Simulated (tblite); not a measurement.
**Geometry relaxation of C3H11N3OSi3 (part 1 of 4)**

The run: geometry relaxation of C3H11N3OSi3. Method and program: GFN2-xTB geometry optimisation, gas phase (tblite 0.8.0).

It belongs to a series of runs on one base structure; here: H on C replaced by ethynyl.

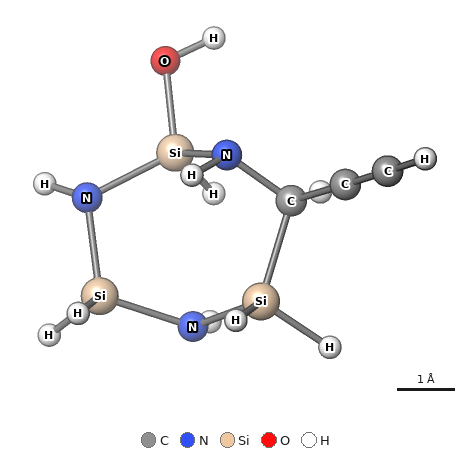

Figure 1. The structure as given in the input (ball-and-stick view, seen at a tilt).

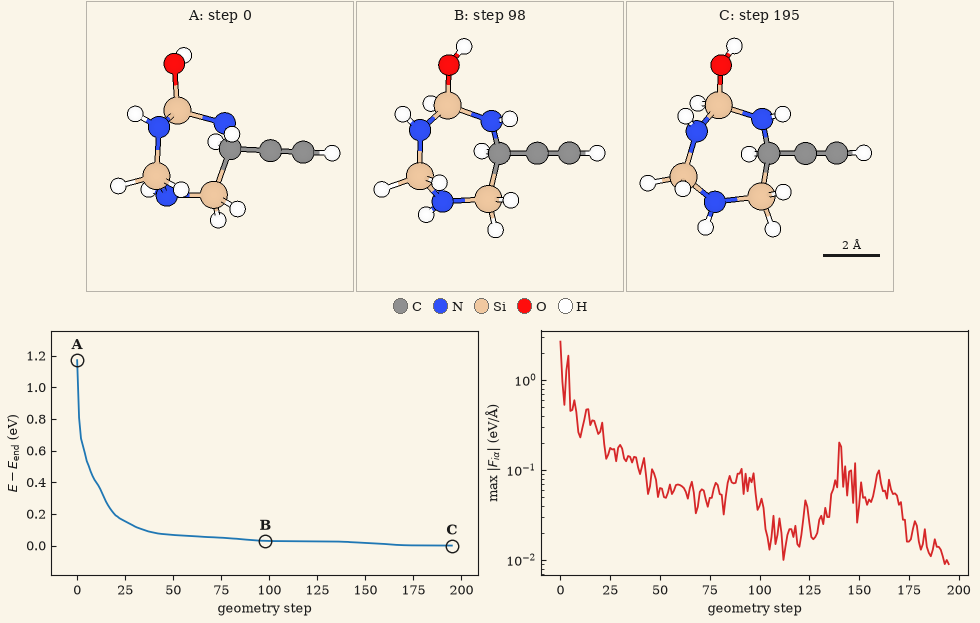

Figure 2. Frames of the relaxation (ball-and-stick view, seen at a tilt) above the curves, on which the letters mark them (steps are counted from 0).

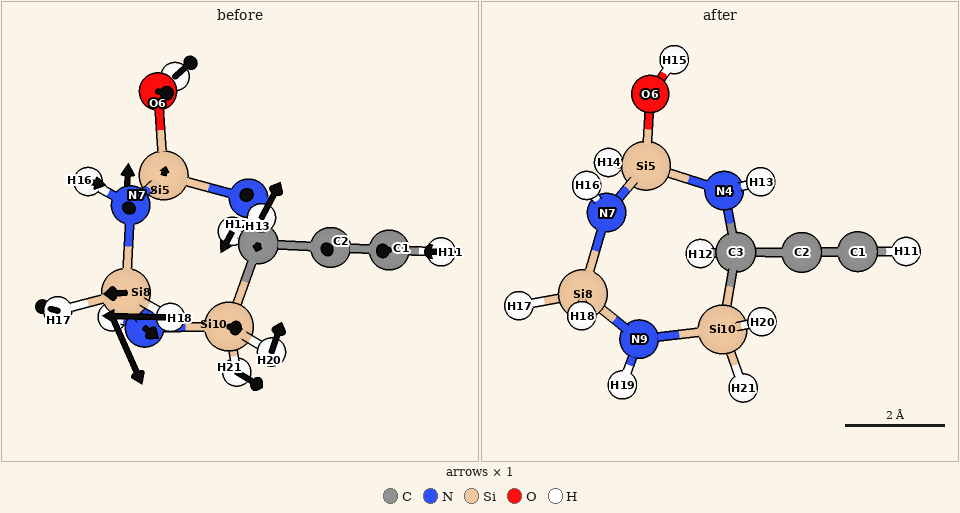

Figure 3. Before (left) and after (right) the relaxation, at one scale (ball-and-stick view, seen at a tilt). The black arrows give the displacements, at true length. After 195 geometry steps the energy has fallen by 1.172 eV. Largest force component: 2.7 eV/Å at the start, 0.009 eV/Å at the end. The largest move after the best rigid fit is that of H19, 1.71 Å. By element the largest moves are H 1.71 Å, O 0.90 Å, Si 0.60 Å, C 0.59 Å, N 0.46 Å. Among the contacts that change: Si5–O6 1.712 → 1.632 Å, N4–Si5 1.780 → 1.714 Å, N7–Si8 1.780 → 1.718 Å, C3–Si10 1.871 → 1.927 Å. Among the angles that change: Si5–N7–Si8 110.8° → 130.4°, Si8–N9–Si10 115.5° → 132.6°, C3–N4–Si5 108.6° → 121.6°. (Atoms are counted from 1 in the order of the input.)

These pictures come from the run below.

## The input
```
{"job": {"kind": "relax", "xc": "GFN2-xTB", "basis": "xTB"}, "charge": 0, "multiplicity": 1}
C     -3.871900     0.305500     0.810400
C     -2.776800     0.143000     0.332800
C     -1.406000    -0.059300    -0.220100
N     -0.680700    -0.875500     0.677600
Si     0.746400    -1.521800    -0.168300
O      0.701700    -3.231400    -0.095900
N      2.180200    -0.832200     0.635900
Si     2.311600     0.911500     0.304400
N      1.135000     1.477100    -0.897100
Si    -0.535200     1.592500    -0.331200
H     -4.846300     0.439400     1.228000
H     -1.499000    -0.472000    -1.235900
H     -0.366600    -0.352900     1.521700
H      0.777000    -1.136400    -1.592600
H     -0.073000    -3.585700    -0.561900
H      3.054200    -1.364300     0.494300
H      3.654500     1.152200    -0.233800
H      2.154000     1.617200     1.562500
H      1.253700     1.102400    -1.836000
H     -0.630000     2.317500     0.948700
H     -1.291700     2.390000    -1.344100
```

The first line tells a small driver script what to run in tblite; the rest is the geometry in Å.

Launched with:
```bash
OMP_NUM_THREADS=1 python <driver script> task.json out
```

## What the program printed
```
step      E/eV     max force
  0    -819.30247    3.084
  1    -819.66594    1.044
  2    -819.79716    0.648
  3    -819.84222    1.409
  4    -819.88903    1.969
  5    -819.94001    0.476
  6    -819.96987    0.584
  7    -820.00477    0.727
  8    -820.03380    0.536
  9    -820.05771    0.285
 10    -820.07547    0.259
 11    -820.09377    0.338
 12    -820.11610    0.397
 13    -820.14308    0.478
 14    -820.17079    0.504
 15    -820.19607    0.411
 16    -820.21778    0.359
 17    -820.23709    0.375
 18    -820.25419    0.315
 19    -820.26953    0.316
 20    -820.28326    0.381
 21    -820.29103    0.432
 22    -820.30123    0.207
 23    -820.30823    0.160
 24    -820.31450    0.191
 25    -820.32118    0.181
 26    -820.32791    0.210
 27    -820.33376    0.176
 28    -820.33975    0.185
 29    -820.34636    0.189
 30    -820.35324    0.213
 31    -820.35896    0.196
 32    -820.36358    0.159
 33    -820.36784    0.164
 34    -820.37202    0.183
 35    -820.37643    0.169
 36    -820.38083    0.147
 37    -820.38449    0.156
 38    -820.38744    0.139
 39    -820.38996    0.121
 40    -820.39252    0.117
 41    -820.39516    0.145
 42    -820.39764    0.147
 43    -820.39939    0.088
 44    -820.40065    0.061
 45    -820.40178    0.078
 46    -820.40305    0.118
 47    -820.40445    0.101
 48    -820.40569    0.079
 49    -820.40664    0.059
 50    -820.40741    0.065
 51    -820.40807    0.063
 52    -820.40872    0.054
 53    -820.40933    0.054
 54    -820.40988    0.062
 55    -820.41042    0.073
 56    -820.41103    0.061
 57    -820.41175    0.067
 58    -820.41245    0.084
 59    -820.41314    0.093
 60    -820.41390    0.087
 61    -820.41485    0.079
 62    -820.41580    0.079
 63    -820.41657    0.075
 64    -820.41724    0.064
 65    -820.41808    0.074
 66    -820.41911    0.080
 67    -820.41999    0.059
 68    -820.42049    0.045
 69    -820.42082    0.048
 70    -820.42120    0.067
 71    -820.42187    0.073
 72    -820.42279    0.059
 73    -820.42352    0.047
 74    -820.42399    0.046
 75    -820.42441    0.063
 76    -820.42498    0.069
 77    -820.42600    0.066
 78    -820.42736    0.074
 79    -820.42860    0.070
 80    -820.42925    0.056
 81    -820.42970    0.059
 82    -820.43013    0.039
 83    -820.43100    0.063
 84    -820.43189    0.101
 85    -820.43341    0.122
 86    -820.43466    0.107
 87    -820.43576    0.078
 88    -820.43664    0.079
 89    -820.43766    0.119
 90    -820.43893    0.126
 91    -820.44028    0.144
 92    -820.44139    0.056
 93    -820.44213    0.106
 94    -820.44263    0.068
 95    -820.44315    0.091
 96    -820.44360    0.085
 97    -820.44420    0.100
 98    -820.44468    0.059
 99    -820.44504    0.037
100    -820.44531    0.052
101    -820.44551    0.067
102    -820.44571    0.051
103    -820.44591    0.031
104    -820.44607    0.023
105    -820.44613    0.014
106    -820.44617    0.021
107    -820.44618    0.032
108    -820.44622    0.017
109    -820.44630    0.020
110    -820.44637    0.030
111    -820.44642    0.021
112    -820.44646    0.014
113    -820.44650    0.016
114    -820.44655    0.021
115    -820.44662    0.024
116    -820.44669    0.022
117    -820.44677    0.019
118    -820.44683    0.024
119    -820.44688    0.016
120    -820.44692    0.017
121    -820.44696    0.021
122    -820.44702    0.031
123    -820.44711    0.048
124    -820.44723    0.039
125    -820.44736    0.026
126    -820.44745    0.018
127    -820.44752    0.020
128    -820.44758    0.024
129    -820.44767    0.024
130    -820.44781    0.029
131    -820.44800    0.035
132    -820.44822    0.037
133    -820.44840    0.042
134    -820.44857    0.030
135    -820.44873    0.035
136    -820.44901    0.060
137    -820.44927    0.068
138    -820.44977    0.094
139    -820.45042    0.077
140    -820.45081    0.262
141    -820.45105    0.196
142    -820.45241    0.069
143    -820.45286    0.147
144    -820.45342    0.072
145    -820.45415    0.129
146    -820.45477    0.130
147    -820.45539    0.054
148    -820.45573    0.139
149    -820.45640    0.032
150    -820.45676    0.050
151    -820.45739    0.091
152    -820.45793    0.061
153    -820.45871    0.054
154    -820.45934    0.047
155    -820.45981    0.059
156    -820.46028    0.055
157    -820.46137    0.056
158    -820.46241    0.075
159    -820.46343    0.096
160    -820.46407    0.108
161    -820.46510    0.084
162    -820.46594    0.068
163    -820.46745    0.070
164    -820.46806    0.063
165    -820.46909    0.078
166    -820.46968    0.087
167    -820.47037    0.061
168    -820.47102    0.062
169    -820.47139    0.054
170    -820.47176    0.049
171    -820.47220    0.045
172    -820.47250    0.033
173    -820.47273    0.038
174    -820.47286    0.020
175    -820.47296    0.018
176    -820.47307    0.018
177    -820.47318    0.022
178    -820.47329    0.027
179    -820.47338    0.025
180    -820.47346    0.021
181    -820.47352    0.014
182    -820.47356    0.016
183    -820.47361    0.023
184    -820.47366    0.016
185    -820.47371    0.013
186    -820.47374    0.013
187    -820.47378    0.017
188    -820.47382    0.021
189    -820.47388    0.023
190    -820.47394    0.020
191    -820.47399    0.016
192    -820.47402    0.015
193    -820.47404    0.011
194    -820.47407    0.012
195    -820.47409    0.010
```

## Trajectory as extended XYZ (Å, eV, eV/Å), 39 of the 196 frames kept, from step=0 to step=195
```
21
Properties=species:S:1:pos:R:3:forces:R:3 step=0 energy=-819.30247
C    -3.8719    0.3055    0.8104    0.2640  -0.0600  -0.1100
C    -2.7768    0.1430    0.3328   -0.0140  -0.0540  -0.3060
C    -1.4060   -0.0593   -0.2201   -2.5270   1.2470   0.1650
N    -0.6807   -0.8755    0.6776    2.6680  -1.4890   0.4160
Si    0.7464   -1.5218   -0.1683    0.2070  -1.4900   1.2790
O     0.7017   -3.2314   -0.0959   -0.4260   1.7280  -0.5230
N     2.1802   -0.8322    0.6359   -0.2860  -0.1940  -1.1700
Si    2.3116    0.9115    0.3044    0.3110  -0.5150  -0.4890
N     1.1350    1.4771   -0.8971   -0.3020  -0.2940   1.1150
Si   -0.5352    1.5925   -0.3312    0.3180   1.8100  -1.0370
H    -4.8463    0.4394    1.2280    0.6530  -0.0760  -0.2590
H    -1.4990   -0.4720   -1.2359   -0.0650  -0.3220   0.4310
H    -0.3666   -0.3529    1.5217   -0.6060  -0.4920  -0.7600
H     0.7770   -1.1364   -1.5926   -0.0780  -0.3500   0.0940
H    -0.0730   -3.5857   -0.5619    0.6390   0.1730   0.5120
H     3.0542   -1.3643    0.4943   -0.9480   0.4600   0.2630
H     3.6545    1.1522   -0.2338   -0.1040   0.0190  -0.1300
H     2.1540    1.6172    1.5625   -0.2550   0.0640   0.0710
H     1.2537    1.1024   -1.8360   -0.0090   0.2770   0.4260
H    -0.6300    2.3175    0.9487    0.2290  -0.2640  -0.1200
H    -1.2917    2.3900   -1.3441    0.3300  -0.1780   0.1330
21
Properties=species:S:1:pos:R:3:forces:R:3 step=5 energy=-819.94001
C    -3.8627    0.3016    0.8082    0.1150  -0.0270  -0.0270
C    -2.7813    0.1267    0.3226    0.0700   0.0340   0.1790
C    -1.4424   -0.0170   -0.1935   -0.0780   0.2370  -0.1910
N    -0.6108   -0.8869    0.6304   -0.1500   0.0090   0.1160
Si    0.7629   -1.5562   -0.1519   -0.2760  -0.0890  -0.1780
O     0.7151   -3.1743   -0.1096    0.1830  -0.2970   0.1070
N     2.1557   -0.8241    0.5382    0.1180   0.0070   0.0390
Si    2.3348    0.8778    0.2954    0.1700   0.2990   0.0720
N     1.1206    1.4509   -0.8123   -0.1480   0.1560   0.1130
Si   -0.5394    1.6791   -0.3744   -0.2300  -0.1170   0.0310
H    -4.8163    0.4373    1.2149   -0.1400   0.0050   0.0260
H    -1.5191   -0.4918   -1.1721   -0.0640  -0.0540  -0.1670
H    -0.4055   -0.4010    1.4910   -0.0270  -0.1510   0.2030
H     0.7655   -1.1915   -1.5610   -0.0830  -0.1190  -0.4530
H    -0.0425   -3.5816   -0.5249    0.1130  -0.0040   0.1800
H     3.0016   -1.3517    0.5230    0.2410  -0.2960   0.1500
H     3.6547    1.1544   -0.2599    0.0390   0.0050  -0.1460
H     2.1263    1.6056    1.5454   -0.0850  -0.0610   0.0250
H     1.2516    1.1444   -1.7662    0.0570   0.1440   0.1030
H    -0.5987    2.3011    0.9402    0.1060   0.1120   0.1020
H    -1.2790    2.4141   -1.3838    0.0680   0.2080  -0.2820
21
Properties=species:S:1:pos:R:3:forces:R:3 step=10 energy=-820.07547
C    -3.8635    0.2979    0.8172   -0.2300   0.0390   0.1120
C    -2.7728    0.1355    0.3565    0.1450   0.0430  -0.1190
C    -1.4565    0.0104   -0.2090    0.0970  -0.1100   0.0870
N    -0.6159   -0.8782    0.6022    0.0620  -0.0800  -0.1410
Si    0.7525   -1.5674   -0.1927    0.0740   0.1120  -0.1780
O     0.7806   -3.1947   -0.0797    0.0400   0.1560   0.1030
N     2.1759   -0.8308    0.4605    0.0500   0.0060  -0.0720
Si    2.3649    0.8895    0.3002   -0.1310  -0.0690   0.0420
N     1.0887    1.4758   -0.7331    0.1220   0.0810  -0.1050
Si   -0.5892    1.7280   -0.3890    0.1150  -0.1270   0.0960
H    -4.8227    0.4326    1.2108   -0.1240  -0.0100   0.0800
H    -1.5546   -0.5006   -1.1726   -0.0510   0.1870  -0.0840
H    -0.4424   -0.4782    1.5169   -0.0590  -0.0700  -0.1100
H     0.7270   -1.2739   -1.6435   -0.1020  -0.1050   0.0880
H     0.0017   -3.6013   -0.4498    0.0700  -0.1750   0.1410
H     2.9936   -1.4020    0.5837   -0.0550  -0.0070   0.0510
H     3.6685    1.1640   -0.3206   -0.1630   0.0310   0.0460
H     2.0901    1.5872    1.5572    0.1350  -0.0800   0.0400
H     1.2629    1.2199   -1.6906   -0.0090   0.0980  -0.1360
H    -0.5575    2.3223    0.9488   -0.1460   0.1180  -0.0740
H    -1.2401    2.4807   -1.4738    0.1590  -0.0390   0.1310
21
Properties=species:S:1:pos:R:3:forces:R:3 step=15 energy=-820.19607
C    -3.8882    0.3001    0.8440    0.2380  -0.0240  -0.0940
C    -2.7865    0.1693    0.3802   -0.1720  -0.1160   0.0900
C    -1.4684    0.0186   -0.2087   -0.1670   0.2930  -0.0980
N    -0.6095   -0.9118    0.5219   -0.2690   0.0450  -0.0500
Si    0.7710   -1.5613   -0.2823   -0.1230  -0.2330   0.3150
O     0.8540   -3.1619   -0.0041    0.1050  -0.1990   0.0660
N     2.2144   -0.8475    0.3468   -0.1400  -0.0150  -0.0370
Si    2.3495    0.8795    0.3117    0.0730  -0.0540  -0.0910
N     1.1070    1.5377   -0.7118   -0.0390  -0.1400  -0.0330
Si   -0.5768    1.7298   -0.3677    0.0690   0.1830  -0.0090
H    -4.8608    0.4201    1.2359    0.2450  -0.0160  -0.0540
H    -1.6111   -0.4126   -1.2093   -0.0040   0.0630   0.0690
H    -0.5015   -0.6027    1.4810    0.0550  -0.1240  -0.1230
H     0.6377   -1.3941   -1.7248    0.0050   0.0970  -0.1390
H     0.1118   -3.6936   -0.2832    0.1160   0.0550   0.1170
H     2.9566   -1.4496    0.6698   -0.1470   0.2040  -0.0960
H     3.6053    1.1935   -0.3559    0.1630   0.0970   0.0190
H     2.1222    1.5283    1.6018    0.0530  -0.0860   0.0430
H     1.2768    1.3497   -1.6869    0.0880   0.0680  -0.0240
H    -0.5962    2.4075    0.9278   -0.1130   0.0010   0.0170
H    -1.1163    2.5179   -1.4866   -0.0350  -0.0990   0.1090
21
Properties=species:S:1:pos:R:3:forces:R:3 step=21 energy=-820.29103
C    -3.8834    0.3014    0.8635    0.0770  -0.0030  -0.0120
C    -2.7867    0.1830    0.3947    0.0440   0.0920  -0.0940
C    -1.4874    0.0778   -0.2312    0.0870   0.0280  -0.0640
N    -0.6717   -0.9524    0.4171   -0.0360  -0.0410   0.1300
Si    0.7285   -1.6234   -0.3249   -0.0310  -0.0920  -0.1110
O     0.9723   -3.1802    0.1061   -0.2330   0.0510  -0.0480
N     2.1772   -0.8549    0.2205    0.3360  -0.0220   0.2700
Si    2.3695    0.8550    0.2875    0.0990   0.2630   0.0120
N     1.1170    1.5437   -0.6954    0.0140   0.0850  -0.0750
Si   -0.5525    1.7908   -0.3406   -0.0690  -0.2930  -0.0380
H    -4.8461    0.4011    1.2646   -0.0260  -0.0080   0.0770
H    -1.6727   -0.2857   -1.2537    0.1070   0.0860   0.0630
H    -0.5632   -0.7673    1.4092   -0.1570   0.0030  -0.1320
H     0.5604   -1.4936   -1.7783    0.0390  -0.0750   0.1100
H     0.2531   -3.7830   -0.0726    0.1420   0.0220   0.0840
H     2.8593   -1.4222    0.7079   -0.2090   0.0650  -0.2410
H     3.6221    1.2604   -0.3765   -0.0860  -0.1010   0.1730
H     2.1777    1.4208    1.6429    0.0760  -0.1420  -0.2460
H     1.3294    1.5078   -1.6818   -0.0310   0.0420   0.1360
H    -0.6722    2.4944    0.9338    0.0210  -0.0200   0.0340
H    -1.0396    2.5435   -1.4934   -0.1630   0.0590  -0.0260
```

The GFN2-xTB geometry optimisation behind this (21 atoms in its input) took 2.5 s (wall time) on one thread of Arm Neoverse V1, with a peak memory of 0.18 GiB. The host was shared, so the time is rough.
